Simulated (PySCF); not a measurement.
**Single-point calculation, with input and output: NSF₃**

NSF₃, multiplicity 3, computed with SVWN5/def2-SVPD, UKS (PySCF 2.14.0).

The run did not end well. The geometry is that of the parent species in another charge or spin state. The geometry comes from this level: GFN2-xTB.

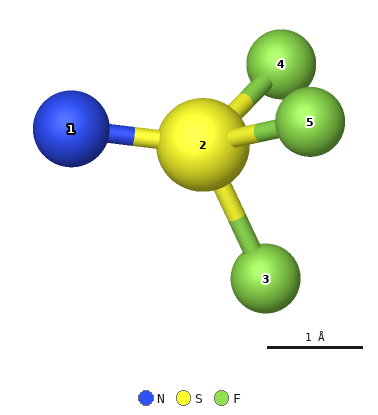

The input geometry (ball-and-stick view, seen at a tilt; atoms are numbered from 1 in the order of the input).

Input (job.py)
```python
from pyscf import gto, dft

mol = gto.M(
    atom='''
N     -0.676673    -0.008863     3.072997
S     -0.100722    -0.000605     0.463966
F      2.003412    -1.837267    -0.800904
F     -2.170464    -0.621399    -1.712999
F      0.944447     2.468115    -1.023060
''',
    max_memory=1860,
    charge=0,
    verbose=3,
    unit='bohr',
    basis='def2-svpd',
    spin=2,
)

mf = dft.UKS(mol)
mf.xc = 'svwn'
mf.conv_tol = 1e-10
mf.grids.level = 5
mf.kernel()
if not mf.converged:
    mf = mf.newton().run(mf.mo_coeff, mf.mo_occ)

e_tot = mf.e_tot
print('E(%s) = %.9f' % ('SVWN5', e_tot))
```

Run on 1 thread of Arm Neoverse V1, 24 GiB of memory available, shared host.

Launched with:
```bash
OMP_NUM_THREADS=1 python job.py
```

The program's output
```
[file] SyntaxWarning: invalid escape sequence '\W'
  S = {(paw_set(r)[0], bool(re.search(r"spin_orbit\W+true|paw_fr", str((r.get("files") or {}).get("input") or "")) or re.search("(?i)spin.orbit\W+(value\W+)?(true|yes)|value\W+spin-orbit", json.dumps(r.get("inputs"), default=str)))) for r in records}

WARN: HOMO -0.113747962695464 >= LUMO -0.344480014749932

WARN: HOMO -0.175191333319145 >= LUMO -0.317064077733983

WARN: HOMO -0.176828520741676 >= LUMO -0.320733136986358

WARN: HOMO -0.160478545504762 >= LUMO -0.345178427723835

WARN: HOMO -0.154326423734506 >= LUMO -0.345683489535946

WARN: HOMO -0.155684978424422 >= LUMO -0.341148724611459

WARN: HOMO -0.156268965034823 >= LUMO -0.342744932155021

WARN: HOMO -0.156262940874904 >= LUMO -0.343198714205092

WARN: HOMO -0.156678604005537 >= LUMO -0.342695198973382

WARN: HOMO -0.156482514135743 >= LUMO -0.342576149901398

WARN: HOMO -0.156162936929204 >= LUMO -0.342362498739597

WARN: HOMO -0.156000747382746 >= LUMO -0.342758210251805

WARN: HOMO -0.155934037824906 >= LUMO -0.342432380555094

WARN: HOMO -0.155957234326792 >= LUMO -0.342485358753231

WARN: HOMO -0.15620245571681 >= LUMO -0.342646025290918

WARN: HOMO -0.156116123658023 >= LUMO -0.342374491360936

WARN: HOMO -0.156130259506079 >= LUMO -0.342079672901005

WARN: HOMO -0.156095435415916 >= LUMO -0.342259169637527

WARN: HOMO -0.156079107616809 >= LUMO -0.342257903072558

WARN: HOMO -0.156071452115797 >= LUMO -0.342293211290156

WARN: HOMO -0.15591556839219 >= LUMO -0.342404161689278

WARN: HOMO -0.156057252390408 >= LUMO -0.342453252374875

WARN: HOMO -0.15608271955033 >= LUMO -0.342322943163703

WARN: HOMO -0.156490636184037 >= LUMO -0.342808484603309

WARN: HOMO -0.156210675812944 >= LUMO -0.342380376638849

WARN: HOMO -0.156078212527452 >= LUMO -0.342614249489341

WARN: HOMO -0.156089730448859 >= LUMO -0.342449480849052

WARN: HOMO -0.156082741920534 >= LUMO -0.342503943876031

WARN: HOMO -0.156044210392182 >= LUMO -0.342385024538214

WARN: HOMO -0.156004656895352 >= LUMO -0.342368149514268

WARN: HOMO -0.156084973543807 >= LUMO -0.34232199809203

WARN: HOMO -0.156137338196398 >= LUMO -0.342558247453122

WARN: HOMO -0.156201069909011 >= LUMO -0.342649907308765

WARN: HOMO -0.155947170533049 >= LUMO -0.3425765199218

WARN: HOMO -0.156065325342905 >= LUMO -0.342255738294201

WARN: HOMO -0.156063474418997 >= LUMO -0.342592320737679

WARN: HOMO -0.156103993323074 >= LUMO -0.342485540387602

WARN: HOMO -0.156145955819913 >= LUMO -0.342560394565206

WARN: HOMO -0.156262528148736 >= LUMO -0.342336941534708

WARN: HOMO -0.156126096448942 >= LUMO -0.342759229588571

WARN: HOMO -0.156151796162755 >= LUMO -0.34243695560723

WARN: HOMO -0.156045456310641 >= LUMO -0.342295844958685

WARN: HOMO -0.155851325708416 >= LUMO -0.342309126047074

WARN: HOMO -0.155837211648707 >= LUMO -0.342055100411643

WARN: HOMO -0.155925714408302 >= LUMO -0.341995965909711

WARN: HOMO -0.155804759559516 >= LUMO -0.341735049901687

WARN: HOMO -0.15603862038414 >= LUMO -0.342153325062598

WARN: HOMO -0.155862516734114 >= LUMO -0.342470759902499

WARN: HOMO -0.155684128762309 >= LUMO -0.342213306810984

WARN: HOMO -0.156068348504562 >= LUMO -0.342326376673907

SCF not converged.
SCF energy = -748.119933999758 after 50 cycles  <S^2> = 2.0034094  2S+1 = 3.002272

WARN: HOMO -0.156650906700359 >= LUMO -0.336822113195111
```

Outcome

```tsv
quantity	value
outcome	stopped at the time limit
basis functions	116
wall time	6.4 min
peak memory	0.46 GiB
```

What went wrong

The run was cut off by its time limit, so the output is incomplete.
